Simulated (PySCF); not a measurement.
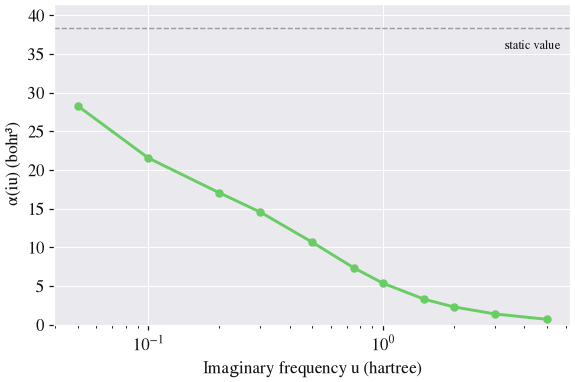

Dipole polarisability at imaginary frequency of Rn⁺ ([Xe] 4f¹⁴ 5d¹⁰ 6s² 6p⁴ 6d). Coupled response at the PBE level; PySCF, aug-cc-pwCVDZ-PP with a 60-electron core potential, unrestricted single determinants, no spin-orbit coupling.

Describe the response.

Answer. The static dipole polarisability is 38.4 bohr³; α(iu) falls to half of it near u = 0.14 hartree. The Casimir–Polder integral gives C₆ = 219 hartree bohr⁶ for two such species.

Known limits: determinant is not a pure L term; close to jj coupling, the high-spin determinant is a model state.
